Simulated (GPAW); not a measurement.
# AlSiH$_{4}$F: calculation of the molecule and its ions (part 1 of 4)

The run: calculation of the molecule and its ions of AlSiH$_{4}$F, SMILES [F][AlH][SiH3]. Method and program: revPBE/szp(dzp), dispersion D4, scalar-relativistic datasets (GPAW 26.7.0).

The geometry comes from this level: GFN2-xTB.

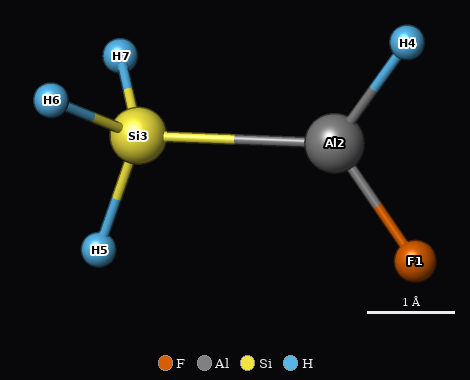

Fig. 1: The input geometry (ball-and-stick view, seen at a tilt; atoms are numbered from 1 in the order of the input). Sticks mark near contacts. Bond lengths as drawn: Al–F 1.65 Å, Al–H 1.55 Å, Al–Si 2.41 Å and H–Si 1.48 Å.

## The input (gs.py)
```python
import numpy as np
from ase import Atoms
from ase.calculators.mixing import SumCalculator
from ase.units import Bohr
from dftd4.ase import DFTD4
from gpaw import GPAW

positions_bohr = np.array(
              [[ -2.460971,  -4.324468,   0.708704],
               [ -0.261387,  -2.195786,   1.338720],
               [  0.261954,   1.707122,  -0.960491],
               [  1.349529,  -3.168844,   3.587116],
               [ -1.634821,   1.970417,  -3.002246],
               [  0.012453,   4.034716,   0.559699],
               [  2.733243,   1.976842,  -2.231521]])
atoms = Atoms(['F', 'Al', 'Si', 'H', 'H', 'H', 'H'], positions=positions_bohr * Bohr)
atoms.set_cell([15.0, 15.0, 15.0])
atoms.center()

energies = {}
for name, charge, unpaired in [('neutral', 0, 0), ('oxidised', 1, 1), ('reduced', -1, 1)]:
    atoms.set_initial_magnetic_moments([unpaired / len(atoms)] * len(atoms))
    dft = GPAW(mode='lcao',
               basis='szp(dzp)',
               h=0.18,
               xc='revPBE',
               charge=charge,
               occupations={'name': 'fermi-dirac', 'width': 0.05, 'fixmagmom': unpaired > 0},
               maxiter=150,
               poissonsolver={'name': 'MomentCorrectionPoissonSolver', 'poissonsolver': 'fast', 'moment_corrections': 9},
               symmetry='off',
               txt='-')
    atoms.calc = SumCalculator([DFTD4(method='revPBE'), dft])
    energies[name] = atoms.get_potential_energy()
    print(f'{name:10} {energies[name]:12.5f} eV')

ip = energies['oxidised'] - energies['neutral']
print(f'Vertical IP = {ip:.3f} eV')
ea = energies['neutral'] - energies['reduced']
print(f'Vertical EA             {ea:.3f} eV')
```

Command:
```bash
OMP_NUM_THREADS=1 python gs.py
```

## Log
```
__  _  _
 | _ |_)|_||  |
 |__||  | ||/\| - 26.7.0

units:  Angstrom and eV
cores:  1
OpenMP: False

Versions:
  Python: 3.12.14
  ASE:    3.29.0
  Numpy:  2.5.5
  Scipy:  1.18.1
  Libxc:  7.0.0

        _gpaw.cpython-312-x86_64-linux-gnu.so

Input parameters:
  mode=LCAO(),
  basis={'default': 'szp(dzp)'},
  charge=0.0,
  h=0.18,
  maxiter=150,
  occupations=Occupations(name='fermi-dirac', width=0.05, fixmagmom=False),
  poissonsolver=PoissonSolver(name='MomentCorrectionPoissonSolver', poissonsolver='fast', moment_corrections=9),
  symmetry=Symmetry(point_group=False, time_reversal=False),
  xc=XC(name='revPBE')
          .------------------------------------.
         /|                                    |
        / |                                    |
       /  |                                    |
      /   |                                    |
     /    |                                    |
    /     |                                    |
   /      |                                    |
  /       |                                    |
 *        |                                    |
 |        |                                    |
 |        |                                    |
 |        |              H                     |
 |        |            Al                      |
 |        |              Si H                  |
 |        |        F  H                        |
 |        |                                    |
 |        |                                    |
 |        .------------------------------------.
 |       /                                    /
 |      /                                    /
 |     /                                    /
 |    /                                    /
 |   /                                    /
 |  /                                    /
 | /                                    /
 |/                                    /
 *------------------------------------*

Atoms  # Å, Bohr magnetons
|   | symbol |        x |        y |        z |    initial magnetic moments |
|---|--------|----------|----------|----------|-----------------------------|
| 0 |      F | 6.125670 | 5.288255 | 7.720280 | ( 0.0000,  0.0000,  0.0000) |
| 1 |     Al | 7.289640 | 6.414705 | 8.053670 | ( 0.0000,  0.0000,  0.0000) |
| 2 |     Si | 7.566580 | 8.480035 | 6.836980 | ( 0.0000,  0.0000,  0.0000) |
| 3 |      H | 8.142100 | 5.899785 | 9.243470 | ( 0.0000,  0.0000,  0.0000) |
| 4 |      H | 6.562850 | 8.619365 | 5.756530 | ( 0.0000,  0.0000,  0.0000) |
| 5 |      H | 7.434550 | 9.711745 | 7.641430 | ( 0.0000,  0.0000,  0.0000) |
| 6 |      H | 8.874330 | 8.622765 | 6.164380 | ( 0.0000,  0.0000,  0.0000) |

Unit cell  # Å
| periodic |         x |         y |         z |   lengths |    angles |
|----------|-----------|-----------|-----------|-----------|-----------|
|       no | 15.000000 |  0.000000 |  0.000000 | 15.000000 | 90.000000 |
|       no |  0.000000 | 15.000000 |  0.000000 | 15.000000 | 90.000000 |
|       no |  0.000000 |  0.000000 | 15.000000 | 15.000000 | 90.000000 |

Number of symmetries: 1
Symmetry operations  # r_c * U_cc + t_c -> r_c
|   | kind |            matrix            |
|---|------|------------------------------|
| 0 |  E   |  1, 0, 0,  0, 1, 0,  0, 0, 1 |

BZ-sampling:
  Number of BZ points: 1
  Number of IBZ points: 1

  Monkhorst-Pack size: [1, 1, 1]
  Monkhorst-Pack shift: [0, 0, 0]

K-points  # in reciprocal-cell coordinates
|   |                                coordinates |     weight |
|---|--------------------------------------------|------------|
| 0 | (  0.00000000,   0.00000000,   0.00000000) | 1.00000000 |

basis functions: 43
Spin-components: 1 (collinear spins)
Bands:           15
Projectors:      27
Spin-degeneracy: 2
Datatype:        <class 'float'>

  Storage: CPU
  Wave functions: 5_160 bytes (5_160 per core)

Parallelization:
  kpt:    1
  domain: 1
  band:   1

Density:
  Valence electrons: 18.0
  Components: 1
  Grid points: [84 84 84]
  Charge: 0.0  # |e|

Potential:
  Grid points: [84 84 84]

species:
  F:
    name:    Fluorine
    Z:       9.0
    valence: 7
    core:    2
    charge:  0.0  # [|e|]
    file:    F.revPBE.gz
    compensation charges:
      type: gauss
      rc: 0.20  # [Å]
      lmax: 2
    cutoffs:
      filter: 1.14  # [Å]
      core: 0.74  # [Å]
    projectors
    | kind |    occ | energy [eV] | rcut [Å] |
    |------|--------|-------------|----------|
    |   2s |  2.000 |     -29.933 |    0.635 |
    |   2p |  5.000 |     -11.043 |    0.635 |
    |    s |        |      -2.721 |    0.635 |
    |    p |        |      16.168 |    0.635 |
    |    d |        |       0.000 |    0.635 |

    LCAO basis set for F:
      Name: szp(dzp)
      File: F.dzp.basis.gz
      Number of radial functions: 3
      Number of spherical harmonics: 9
        l=0, rc=3.8594 Bohr: 2s-sz confined orbital
        l=1, rc=4.8750 Bohr: 2p-sz confined orbital
        l=2, rc=4.8750 Bohr: d-type Gaussian polarization
      Number of RI-basis functions 0

  Al:
    name:    Aluminium
    Z:       13.0
    valence: 3
    core:    10
    charge:  0.0  # [|e|]
    file:    Al.revPBE.gz
    compensation charges:
      type: gauss
      rc: 0.34  # [Å]
      lmax: 2
    cutoffs:
      filter: 1.91  # [Å]
      core: 2.36  # [Å]
    projectors
    | kind |    occ | energy [eV] | rcut [Å] |
    |------|--------|-------------|----------|
    |   3s |  2.000 |      -7.723 |    1.085 |
    |   3p |  1.000 |      -2.699 |    1.085 |
    |    s |        |      19.489 |    1.085 |
    |    p |        |      24.513 |    1.085 |
    |    d |        |       0.000 |    1.085 |

    LCAO basis set for Al:
      Name: szp(dzp)
      File: Al.dzp.basis.gz
      Number of radial functions: 3
      Number of spherical harmonics: 9
        l=0, rc=7.8750 Bohr: 3s-sz confined orbital
        l=1, rc=10.4219 Bohr: 3p-sz confined orbital
        l=2, rc=10.4219 Bohr: d-type Gaussian polarization
      Number of RI-basis functions 0

  Si:
    name:    Silicon
    Z:       14.0
    valence: 4
    core:    10
    charge:  0.0  # [|e|]
    file:    Si.revPBE.gz
    compensation charges:
      type: gauss
      rc: 0.33  # [Å]
      lmax: 2
    cutoffs:
      filter: 1.86  # [Å]
      core: 2.06  # [Å]
    projectors
    | kind |    occ | energy [eV] | rcut [Å] |
    |------|--------|-------------|----------|
    |   3s |  2.000 |     -10.782 |    1.058 |
    |   3p |  2.000 |      -4.060 |    1.058 |
    |    s |        |      16.430 |    1.058 |
    |    p |        |      23.151 |    1.058 |
    |    d |        |       0.000 |    1.058 |

    LCAO basis set for Si:
      Name: szp(dzp)
      File: Si.dzp.basis.gz
      Number of radial functions: 3
      Number of spherical harmonics: 9
        l=0, rc=6.8594 Bohr: 3s-sz confined orbital
        l=1, rc=9.0625 Bohr: 3p-sz confined orbital
        l=2, rc=9.0625 Bohr: d-type Gaussian polarization
      Number of RI-basis functions 0

  H:
    name:    Hydrogen
    Z:       1.0
    valence: 1
    core:    0
    charge:  0.0  # [|e|]
    file:    H.revPBE.gz
    compensation charges:
      type: gauss
      rc: 0.15  # [Å]
      lmax: 2
    cutoffs:
      filter: 0.85  # [Å]
      core: 0.53  # [Å]
    projectors
    | kind |    occ | energy [eV] | rcut [Å] |
    |------|--------|-------------|----------|
    |   1s |  1.000 |      -6.547 |    0.476 |
    |    s |        |      20.664 |    0.476 |
    |    p |        |       0.000 |    0.476 |

    LCAO basis set for H:
      Name: szp(dzp)
      File: H.dzp.basis.gz
      Number of radial functions: 2
      Number of spherical harmonics: 4
        l=0, rc=6.4219 Bohr: 1s-sz confined orbital
        l=1, rc=6.4219 Bohr: p-type Gaussian polarization
      Number of RI-basis functions 0

Reference energy: -17261.019450  # eV

eigensolver:
  <gpaw.new.lcao.eigensolver.LCAOEigensolver object at 0x7273d13c37d0>
density mixing:
  MSR1-Mixer
  Pratt-step length: 0.05
  Maximum mixing coefficient: 0.75
  Old densities: 10
  SVD Regularization: 0.005
  Good broyden scale: 1.0
  Trust region scale: 1.0
  Backstep threshold: 4.0
  History deletion threshold: 6.0
  Fourier metric: weight=20.0, sigma=0.015

occupation numbers:
  Fermi-Dirac:
    width: 0.0500  # eV

FastPoissonSolver using
    Stencil: 6*3+1=19 point O(h^6) finite-difference Laplacian
    FFT axes: []
    FST axes: [np.int64(0), np.int64(1), np.int64(2)]

    1 moment corrections:
      [center] range(0, 9)
xc functional:
  name: revPBE with 2 nearest neighbor stencil
interpolation: tri-quintic # 5. degree polynomial

          .------------------------------------.
         /|                                    |
        / |                                    |
       /  |                                    |
      /   |                                    |
     /    |                                    |
    /     |                                    |
   /      |                                    |
  /       |                                    |
 *        |                                    |
 |        |                                    |
 |        |                                    |
 |        |              H                     |
 |        |            Al                      |
 |        |              Si H                  |
 |        |        F  H                        |
 |        |                                    |
 |        |                                    |
 |        .------------------------------------.
 |       /                                    /
 |      /                                    /
 |     /                                    /
 |    /                                    /
 |   /                                    /
 |  /                                    /
 | /                                    /
 |/                                    /
 *------------------------------------*

Atoms  # Å, Bohr magnetons
|   | symbol |        x |        y |        z |    initial magnetic moments |
|---|--------|----------|----------|----------|-----------------------------|
| 0 |      F | 6.125670 | 5.288255 | 7.720280 | ( 0.0000,  0.0000,  0.0000) |
| 1 |     Al | 7.289640 | 6.414705 | 8.053670 | ( 0.0000,  0.0000,  0.0000) |
| 2 |     Si | 7.566580 | 8.480035 | 6.836980 | ( 0.0000,  0.0000,  0.0000) |
| 3 |      H | 8.142100 | 5.899785 | 9.243470 | ( 0.0000,  0.0000,  0.0000) |
| 4 |      H | 6.562850 | 8.619365 | 5.756530 | ( 0.0000,  0.0000,  0.0000) |
| 5 |      H | 7.434550 | 9.711745 | 7.641430 | ( 0.0000,  0.0000,  0.0000) |
| 6 |      H | 8.874330 | 8.622765 | 6.164380 | ( 0.0000,  0.0000,  0.0000) |

Unit cell  # Å
| periodic |         x |         y |         z |   lengths |    angles |
|----------|-----------|-----------|-----------|-----------|-----------|
|       no | 15.000000 |  0.000000 |  0.000000 | 15.000000 | 90.000000 |
|       no |  0.000000 | 15.000000 |  0.000000 | 15.000000 | 90.000000 |
|       no |  0.000000 |  0.000000 | 15.000000 | 15.000000 | 90.000000 |

Number of symmetries: 1
Symmetry operations  # r_c * U_cc + t_c -> r_c
|   | kind |            matrix            |
|---|------|------------------------------|
| 0 |  E   |  1, 0, 0,  0, 1, 0,  0, 0, 1 |

BZ-sampling:
  Number of BZ points: 1
  Number of IBZ points: 1

  Monkhorst-Pack size: [1, 1, 1]
  Monkhorst-Pack shift: [0, 0, 0]

K-points  # in reciprocal-cell coordinates
|   |                                coordinates |     weight |
|---|--------------------------------------------|------------|
| 0 | (  0.00000000,   0.00000000,   0.00000000) | 1.00000000 |

basis functions: 43
Spin-components: 1 (collinear spins)
Bands:           15
Projectors:      27
Spin-degeneracy: 2
Datatype:        <class 'float'>

  Storage: CPU
  Wave functions: 5_160 bytes (5_160 per core)

Parallelization:
  kpt:    1
  domain: 1
  band:   1

Density:
  Valence electrons: 18.0
  Components: 1
  Grid points: [84 84 84]
  Charge: 0.0  # |e|

Potential:
  Grid points: [84 84 84]

species:
  F:
    name:    Fluorine
    Z:       9.0
    valence: 7
    core:    2
    charge:  0.0  # [|e|]
    file:    F.revPBE.gz
    compensation charges:
      type: gauss
      rc: 0.20  # [Å]
      lmax: 2
    cutoffs:
      filter: 1.14  # [Å]
      core: 0.74  # [Å]
    projectors
    | kind |    occ | energy [eV] | rcut [Å] |
    |------|--------|-------------|----------|
    |   2s |  2.000 |     -29.933 |    0.635 |
    |   2p |  5.000 |     -11.043 |    0.635 |
    |    s |        |      -2.721 |    0.635 |
    |    p |        |      16.168 |    0.635 |
    |    d |        |       0.000 |    0.635 |

    LCAO basis set for F:
      Name: szp(dzp)
      File: F.dzp.basis.gz
      Number of radial functions: 3
      Number of spherical harmonics: 9
        l=0, rc=3.8594 Bohr: 2s-sz confined orbital
        l=1, rc=4.8750 Bohr: 2p-sz confined orbital
        l=2, rc=4.8750 Bohr: d-type Gaussian polarization
      Number of RI-basis functions 0

  Al:
    name:    Aluminium
    Z:       13.0
    valence: 3
    core:    10
    charge:  0.0  # [|e|]
    file:    Al.revPBE.gz
    compensation charges:
      type: gauss
      rc: 0.34  # [Å]
      lmax: 2
    cutoffs:
      filter: 1.91  # [Å]
      core: 2.36  # [Å]
    projectors
    | kind |    occ | energy [eV] | rcut [Å] |
    |------|--------|-------------|----------|
    |   3s |  2.000 |      -7.723 |    1.085 |
    |   3p |  1.000 |      -2.699 |    1.085 |
    |    s |        |      19.489 |    1.085 |
    |    p |        |      24.513 |    1.085 |
    |    d |        |       0.000 |    1.085 |

    LCAO basis set for Al:
      Name: szp(dzp)
      File: Al.dzp.basis.gz
      Number of radial functions: 3
      Number of spherical harmonics: 9
        l=0, rc=7.8750 Bohr: 3s-sz confined orbital
        l=1, rc=10.4219 Bohr: 3p-sz confined orbital
        l=2, rc=10.4219 Bohr: d-type Gaussian polarization
      Number of RI-basis functions 0

  Si:
    name:    Silicon
    Z:       14.0
    valence: 4
    core:    10
    charge:  0.0  # [|e|]
    file:    Si.revPBE.gz
    compensation charges:
      type: gauss
      rc: 0.33  # [Å]
      lmax: 2
    cutoffs:
      filter: 1.86  # [Å]
      core: 2.06  # [Å]
    projectors
    | kind |    occ | energy [eV] | rcut [Å] |
    |------|--------|-------------|----------|
    |   3s |  2.000 |     -10.782 |    1.058 |
    |   3p |  2.000 |      -4.060 |    1.058 |
    |    s |        |      16.430 |    1.058 |
    |    p |        |      23.151 |    1.058 |
    |    d |        |       0.000 |    1.058 |

    LCAO basis set for Si:
      Name: szp(dzp)
      File: Si.dzp.basis.gz
      Number of radial functions: 3
      Number of spherical harmonics: 9
        l=0, rc=6.8594 Bohr: 3s-sz confined orbital
        l=1, rc=9.0625 Bohr: 3p-sz confined orbital
        l=2, rc=9.0625 Bohr: d-type Gaussian polarization
      Number of RI-basis functions 0

  H:
    name:    Hydrogen
    Z:       1.0
    valence: 1
    core:    0
    charge:  0.0  # [|e|]
    file:    H.revPBE.gz
    compensation charges:
      type: gauss
      rc: 0.15  # [Å]
      lmax: 2
    cutoffs:
      filter: 0.85  # [Å]
      core: 0.53  # [Å]
    projectors
    | kind |    occ | energy [eV] | rcut [Å] |
    |------|--------|-------------|----------|
    |   1s |  1.000 |      -6.547 |    0.476 |
    |    s |        |      20.664 |    0.476 |
    |    p |        |       0.000 |    0.476 |

    LCAO basis set for H:
      Name: szp(dzp)
      File: H.dzp.basis.gz
      Number of radial functions: 2
      Number of spherical harmonics: 4
        l=0, rc=6.4219 Bohr: 1s-sz confined orbital
        l=1, rc=6.4219 Bohr: p-type Gaussian polarization
      Number of RI-basis functions 0

Reference energy: -17261.019450  # eV

eigensolver:
  <gpaw.new.lcao.eigensolver.LCAOEigensolver object at 0x7273d10db7d0>
density mixing:
  MSR1-Mixer
  Pratt-step length: 0.05
  Maximum mixing coefficient: 0.75
  Old densities: 10
  SVD Regularization: 0.005
  Good broyden scale: 1.0
  Trust region scale: 1.0
  Backstep threshold: 4.0
  History deletion threshold: 6.0
  Fourier metric: weight=20.0, sigma=0.015

occupation numbers:
  Fermi-Dirac:
    width: 0.0500  # eV

FastPoissonSolver using
    Stencil: 6*3+1=19 point O(h^6) finite-difference Laplacian
    FFT axes: []
    FST axes: [np.int64(0), np.int64(1), np.int64(2)]

    1 moment corrections:
      [center] range(0, 9)
xc functional:
  name: revPBE with 2 nearest neighbor stencil
interpolation: tri-quintic # 5. degree polynomial

Initialization done in: 21.397 s

convergence criteria:
- Maximum [total energy] change in last 3 cyles: 0.0005 eV / valence electron
- Maximum integral of absolute [dens]ity change: 0.0001 electrons / valence electron
- Maximum integral of absolute [eigenst]ate change: 4e-08 eV^2 / valence electron
maximum number of iterations: 150
```

Run time: the GPAW run behind this (7 atoms in its input) took 2.7 min (wall time) on one thread of Intel Xeon 6975P-C (Granite Rapids). The host was shared, so the time is rough.
